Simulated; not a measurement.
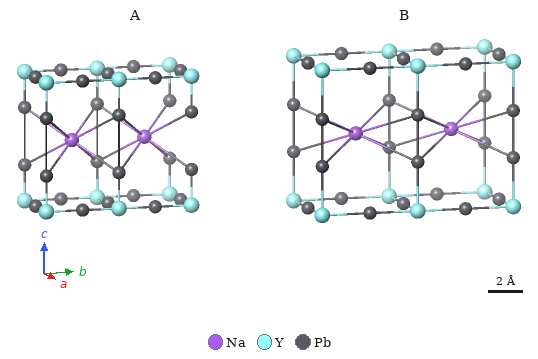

Two geometries of crystalline NaYPb₄ (built on the RbAlF4 type) (coarse preliminary run), drawn at one scale. One is the start of a relaxation, the other its converged end. The picture is a ball-and-stick view of the cell of the calculation, repeated 1 × 2 × 1 with one cell outlined, seen slightly off an axis.

These are results of DFT PBE, scalar-relativistic, plane waves, PAW, not measurements. (plane-wave cutoff 420 eV; k-point mesh 4 × 4 × 2; occupations gaussian; smearing width 0.1 eV; no spin polarisation; cell and atoms relaxed; force threshold 0.04 eV/Å; at most 70 steps)

Question: Which one is relaxed?

Answer: Structure B is the relaxed one. Case: RbAlF4 type (P4/mmm, No. 123). The largest moves relative to the cell, 0.53 Å, are those of Pb atoms. Y and Na stay in place. The drawn cell changes as follows: a = b 4.504 → 5.929 Å (+31.6 %), c 7.763 → 8.718 Å (+12.3 %); the volume changes by +94.6 %. Some distances before and after: Na–Pb 3.625 → 4.425 Å, Pb–Y 2.150 → 2.942 Å, Pb–Y 2.252 → 2.964 Å, Pb–Pb 3.462 → 2.834 Å. New near contacts form, among them: Pb–Pb (3.46 → 2.83 Å). The space group stays P4/mmm (No. 123). The energy falls by 21.332 eV per cell of the calculation in 10 accepted moves (12 points after the start). The largest force component goes from 18 to 0.00093 eV/Å. Pressure: 66.59 GPa at the start and −0.02 GPa at the end. The SCF was repeated twice at an unchanged geometry on a basis and grid sized afresh for the cell, which shifted the energy by 0.513 eV per cell of the calculation at most.

Limits of the set-up: the k-point mesh may be coarse for a cell with partly filled bands.

Cost: the PBE cell relaxation behind this (6 atoms in its input) took 1.9 min of wall time on one thread of Arm Neoverse V1, with a peak memory of 0.54 GiB. The command was `dft run input.yaml --threads 1 --pin off --max-ram 2560MiB --backend cpu --events-out ev --progress --plain --runs-dir out`. The host was shared, and the program was a development build.
